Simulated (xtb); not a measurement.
Geometry relaxation, with input and output: C₃H₉As (part 1 of 2)

The run: geometry relaxation of C₃H₉As, SMILES C[As](C)C. Method and program: GFN2-xTB, GBSA solvent dmso (xtb 6.7.1 later snapshot).

The geometry was optimised with GFN2-xTB.

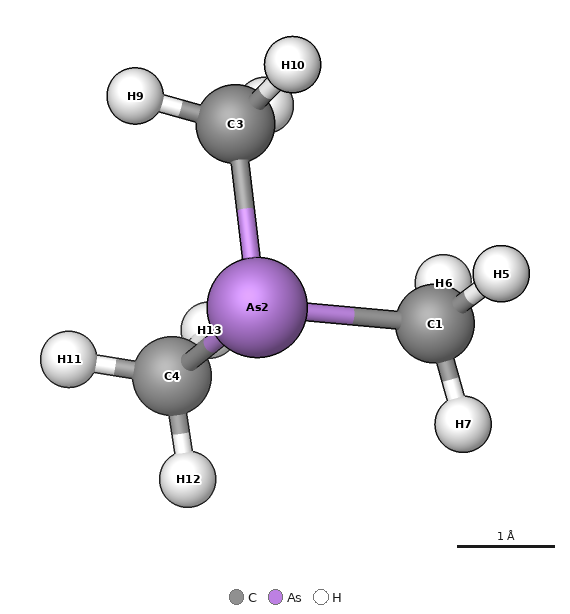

*The starting structure (ball-and-stick view, seen at a tilt; atoms are numbered from 1 in the order of the input).*

Bond lengths as drawn: As–C 1.97 Å and C–H 1.09 Å.

Input (start.xyz):
```
13
start
C     -0.575269     1.430901    -0.718534
As     0.612123    -0.141275    -0.850457
C      1.413697     0.034802     0.945498
C     -0.745601    -1.487058    -0.355987
H      0.007626     2.349542    -0.769607
H     -1.128526     1.419794     0.219366
H     -1.286123     1.437238    -1.543697
H      0.641850     0.171546     1.701409
H      1.989269    -0.856664     1.191020
H      2.087982     0.889596     0.975824
H     -0.271487    -2.449105    -0.166354
H     -1.460184    -1.618330    -1.167402
H     -1.285346    -1.180976     0.538930
```

File .CHRG:
```
0
```

File .UHF:
```
0
```

File xcontrol:
```
$gbsa
   gbsagrid=vtight
$end
```

Machine: 1 thread of Arm Neoverse V2, 24 GiB of memory available, shared host.

Launched with:
```bash
xtb start.xyz --gbsa dmso --input xcontrol --opt | tee start.out
```

The program's output:
```
* xtb version 6.7.1
   ID    Z sym.   atoms
    1    6 C      1, 3, 4
    2   33 As     2
    3    1 H      5-13

           -------------------------------------------------
          |                Calculation Setup                |
           -------------------------------------------------

          program call               : xtb start.xyz --gbsa dmso --input xcontrol --opt
          coordinate file            : start.xyz
          omp threads                :                     1

           -------------------------------------------------
          |                 G F N 2 - x T B                 |
           -------------------------------------------------

      * Hamiltonian:
        H0-scaling (s, p, d)           1.850000    2.230000    2.230000
        zeta-weighting                 0.500000
      * Dispersion:
        s8                             2.700000
        a1                             0.520000
        a2                             5.000000
        s9                             5.000000
      * Repulsion:
        kExp                           1.500000    1.000000
        rExp                           1.000000
      * Coulomb:
        alpha                          2.000000
        third order                    shell-resolved
        anisotropic                    true
        a3                             3.000000
        a5                             4.000000
        cn-shift                       1.200000
        cn-exp                         4.000000
        max-rad                        5.000000

      * Solvation model:               GBSA
        Solvent                        dmso
        Parameter file                 internal GFN2-xTB/GBSA
        Dielectric constant                4.6680E+01
        Reference state                gsolv [1 M gas/solution]
        Free energy shift                  5.1617E-03 Eh       3.2390E+00 kcal/mol
        Temperature                        2.9815E+02 K
        Density                            1.1000E+00 kg/L
        Solvent mass                       7.8130E+01 g/mol
        Interaction kernel             Still
        Born radius scaling (c1)           1.6395E+00
        Born radii integrator          GBOBC
        Born offset                        2.2292E-03 a0       4.2127E-03 AA
        H-bond correction              true
        Ion screening                  false
        Surface tension                    1.0000E-05 Eh       1.5569E+01 dyn/cm
        Grid points                              2030 per atom

          ...................................................
          :                      SETUP                      :
          :.................................................:
          :  # basis functions                  31          :
          :  # atomic orbitals                  30          :
          :  # shells                           18          :
          :  # electrons                        26          :
          :  max. iterations                   250          :
          :  Hamiltonian                  GFN2-xTB          :
          :  restarted?                      false          :
          :  GBSA solvation                   true          :
          :  PC potential                    false          :
          :  electronic temp.          300.0000000     K    :
          :  accuracy                    1.0000000          :
          :  -> integral cutoff          0.2500000E+02      :
          :  -> integral neglect         0.1000000E-07      :
          :  -> SCF convergence          0.1000000E-05 Eh   :
          :  -> wf. convergence          0.1000000E-03 e    :
          :  Broyden damping             0.4000000          :
          :  net charge                          0          :
          :  unpaired electrons                  0          :
          ...................................................

 iter      E             dE          RMSdq      gap      omega  full diag
   1    -13.5048346 -0.135048E+02  0.388E+00    6.92       0.0  T
   2    -13.5269642 -0.221296E-01  0.313E+00    6.92       1.0  T
   3    -13.5341707 -0.720649E-02  0.140E+00    6.96       1.0  T
   4    -13.5347020 -0.531256E-03  0.300E-01    7.01       1.0  T
   5    -13.5343129  0.389041E-03  0.304E-01    7.00       1.0  T
   6    -13.5348454 -0.532493E-03  0.793E-02    7.01       1.0  T
   7    -13.5348703 -0.248518E-04  0.166E-02    7.01       1.7  T
   8    -13.5348718 -0.151884E-05  0.623E-03    7.01       4.4  T
   9    -13.5348720 -0.229762E-06  0.980E-04    7.01      28.3  T
  10    -13.5348720 -0.652099E-08  0.239E-04    7.01     116.0  T

   *** convergence criteria satisfied after 10 iterations ***

         #    Occupation            Energy/Eh            Energy/eV
      -------------------------------------------------------------
         1        2.0000           -0.5976138             -16.2619
       ...           ...                  ...                  ...
         7        2.0000           -0.4715794             -12.8323
         8        2.0000           -0.4601529             -12.5214
         9        2.0000           -0.4601451             -12.5212
        10        2.0000           -0.4561053             -12.4113
        11        2.0000           -0.4096224             -11.1464
        12        2.0000           -0.4096160             -11.1462
        13        2.0000           -0.3716898             -10.1142 (HOMO)
        14                         -0.1140783              -3.1042 (LUMO)
        15                         -0.1140623              -3.1038
        16                          0.0353755               0.9626
        17                          0.1169142               3.1814
        18                          0.1355384               3.6882
       ...                                ...                  ...
        30                          0.7985305              21.7291
      -------------------------------------------------------------
                  HL-Gap            0.2576116 Eh            7.0100 eV
             Fermi-level           -0.2428840 Eh           -6.6092 eV

 SCC (total)                   0 d,  0 h,  0 min,  0.005 sec
 SCC setup                      ...        0 min,  0.001 sec ( 17.020%)
 Dispersion                     ...        0 min,  0.000 sec (  0.927%)
 classical contributions        ...        0 min,  0.000 sec (  0.390%)
 integral evaluation            ...        0 min,  0.001 sec ( 11.179%)
 iterations                     ...        0 min,  0.002 sec ( 45.841%)
 molecular gradient             ...        0 min,  0.001 sec ( 23.492%)
 printout                       ...        0 min,  0.000 sec (  0.965%)

         :::::::::::::::::::::::::::::::::::::::::::::::::::::
         ::                     SUMMARY                     ::
         :::::::::::::::::::::::::::::::::::::::::::::::::::::
         :: total energy             -13.365117260910 Eh    ::
         :: w/o Gsasa/hb/shift       -13.359394837095 Eh    ::
         :: gradient norm              0.001489221199 Eh/a0 ::
         :: HOMO-LUMO gap              7.009967199480 eV    ::
         ::.................................................::
         :: SCC energy               -13.534859396665 Eh    ::
         :: -> isotropic ES            0.007617540980 Eh    ::
         :: -> anisotropic ES          0.002715604109 Eh    ::
         :: -> anisotropic XC          0.007178200161 Eh    ::
         :: -> dispersion             -0.007041555204 Eh    ::
         :: -> Gsolv                  -0.005767600470 Eh    ::
         ::    -> Gelec               -0.000045176654 Eh    ::
         ::    -> Gsasa               -0.010264575699 Eh    ::
         ::    -> Ghb                 -0.000619586262 Eh    ::
         ::    -> Gshift               0.005161738145 Eh    ::
         :: repulsion energy           0.169742135755 Eh    ::
         :: add. restraining           0.000000000000 Eh    ::
         :: total charge               0.000000000000 e     ::
         :::::::::::::::::::::::::::::::::::::::::::::::::::::

      -----------------------------------------------------------
     |                   =====================                   |
     |                        A N C O P T                        |
     |                   =====================                   |
     |               Approximate Normal Coordinate               |
     |                Rational Function Optimizer                |
      -----------------------------------------------------------

          ...................................................
          :                      SETUP                      :
          :.................................................:
          :   optimization level            normal          :
          :   max. optcycles                   200          :
          :   ANC micro-cycles                  20          :
          :   degrees of freedom                33          :
          :.................................................:
          :   RF solver                   davidson          :
          :   write xtbopt.log                true          :
          :   linear?                        false          :
          :   energy convergence         0.5000000E-05 Eh   :
          :   grad. convergence          0.1000000E-02 Eh/α :
          :   maximum RF displ.          1.0000000          :
          :   Hlow (freq-cutoff)         0.1000000E-01      :
          :   Hmax (freq-cutoff)         5.0000000          :
          :   S6 in model hess.         20.0000000          :
          ...................................................

generating ANC from exact Hessian ...
Using Lindh-Hessian (1995)
 Shifting diagonal of input Hessian by    7.8193533007761724E-003
 Lowest  eigenvalues of input Hessian
    0.000000    0.000000    0.000000    0.000000    0.000000    0.000000
    0.010000    0.010001    0.010454    0.010669    0.010669    0.011977
    0.030897    0.031519    0.031522    0.031616    0.031617    0.031966
 Highest eigenvalues
    1.067735    1.070735    1.070756    1.076288    1.076304    1.079054

........................................................................
.............................. CYCLE    1 ..............................
........................................................................

 iter      E             dE          RMSdq      gap      omega  full diag
   1    -13.5348720 -0.135349E+02  0.110E-05    7.01       0.0  T
   2    -13.5348720 -0.710543E-13  0.583E-06    7.01    4757.8  T
   3    -13.5348720  0.213163E-13  0.380E-06    7.01    7293.7  T
     SCC iter.                  ...        0 min,  0.001 sec
     gradient                   ...        0 min,  0.001 sec
 * total energy  :   -13.3651173 Eh     change       -0.3998437E-09 Eh
   gradient norm :     0.0014894 Eh/α   predicted     0.0000000E+00 (-100.00%)
   displ. norm   :     0.0284743 α      lambda       -0.9991309E-05
   maximum displ.:     0.0260321 α      in ANC's #6, #12, #13, ...

........................................................................
.............................. CYCLE    2 ..............................
........................................................................

 iter      E             dE          RMSdq      gap      omega  full diag
   1    -13.5346746 -0.135347E+02  0.531E-02    7.00       0.0  T
   2    -13.5346750 -0.388062E-06  0.306E-02    7.00       1.0  T
   3    -13.5346747  0.296438E-06  0.102E-02    7.00       2.7  T
   4    -13.5346751 -0.417451E-06  0.150E-03    7.00      18.5  T
   5    -13.5346751 -0.263603E-08  0.372E-04    7.00      74.6  T
   6    -13.5346751 -0.637108E-10  0.569E-05    7.00     487.7  T
     SCC iter.                  ...        0 min,  0.001 sec
     gradient                   ...        0 min,  0.001 sec
 * total energy  :   -13.3651175 Eh     change       -0.2687042E-06 Eh
   gradient norm :     0.0013932 Eh/α   predicted    -0.4997158E-05 (1759.72%)
   displ. norm   :     0.0121835 α      lambda       -0.8691063E-05
   maximum displ.:     0.0088613 α      in ANC's #12, #6, #13, ...

........................................................................
.............................. CYCLE    3 ..............................
........................................................................

 iter      E             dE          RMSdq      gap      omega  full diag
   1    -13.5345853 -0.135346E+02  0.396E-02    6.99       0.0  T
   2    -13.5345855 -0.206272E-06  0.245E-02    6.99       1.1  T
   3    -13.5345853  0.216840E-06  0.751E-03    6.99       3.7  T
   4    -13.5345856 -0.292275E-06  0.853E-04    6.99      32.5  T
   5    -13.5345856 -0.296559E-09  0.338E-04    6.99      82.1  T
     SCC iter.                  ...        0 min,  0.001 sec
     gradient                   ...        0 min,  0.001 sec
 * total energy  :   -13.3651220 Eh     change       -0.4461884E-05 Eh
   gradient norm :     0.0006814 Eh/α   predicted    -0.4345081E-05 (  -2.62%)
   displ. norm   :     0.0052141 α      lambda       -0.1359143E-05
   maximum displ.:     0.0037233 α      in ANC's #6, #22, #12, ...

   *** GEOMETRY OPTIMIZATION CONVERGED AFTER 3 ITERATIONS ***

------------------------------------------------------------------------
 total energy gain   :        -0.0000047 Eh       -0.0030 kcal/mol
 total RMSD          :         0.0060622 a0        0.0032 Å
 total power (kW/mol):        -0.0041404 (step)   -1.0263 (real)
------------------------------------------------------------------------

 ANCopt (total)                0 d,  0 h,  0 min,  0.012 sec
 optimizer setup                ...        0 min,  0.000 sec (  0.300%)
 model hessian                  ...        0 min,  0.001 sec ( 11.339%)
 ANC generation                 ...        0 min,  0.000 sec (  1.545%)
 coordinate transformation      ...        0 min,  0.000 sec (  0.166%)
 single point calculation       ...        0 min,  0.010 sec ( 78.874%)
 optimization log               ...        0 min,  0.000 sec (  1.250%)
 hessian update                 ...        0 min,  0.000 sec (  0.106%)
 rational function              ...        0 min,  0.000 sec (  2.111%)

================
 final structure:
================
```

Timing: the xtb run behind this (13 atoms in its input) took 0.04 s (wall time) on one thread of Arm Neoverse V2. The machine was shared with other jobs.
